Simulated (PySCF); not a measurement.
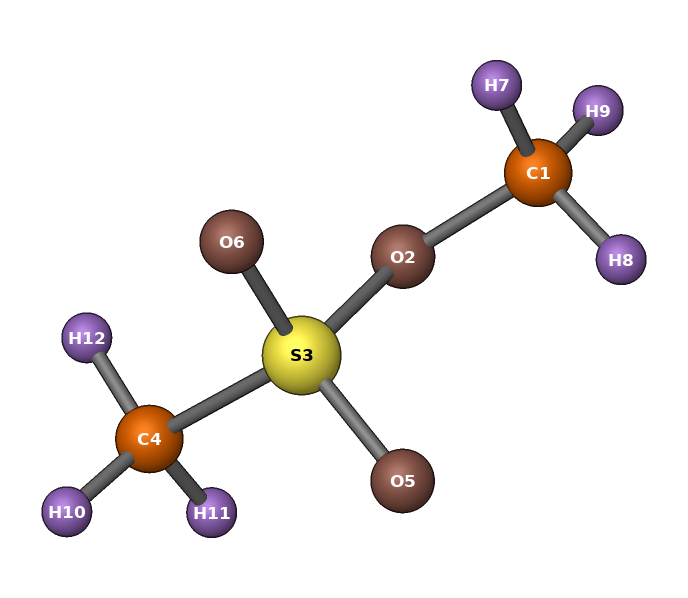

The questions are on isotropic NMR shieldings of the H atoms. The geometry was computed by an optimisation with GFN2-xTB. No frequency run is at hand to confirm it as a minimum. Properties computed with GIAO PBE0/pcSseg-1 NMR shielding, non-relativistic, gas phase (PySCF 2.14.0).

List the isotropic NMR shieldings of the H atoms.

```
atom  σ (ppm)
  H7    27.63
  H8    27.63
  H9    27.89
 H10    28.96
 H11    29.05
 H12    29.05
```

The PBE0/pcSseg-1 NMR shielding run behind this (12 atoms in its input) took 20 s on one thread of Arm Neoverse N1, with a peak memory of 0.68 GiB. The host was shared, so the time is rough.
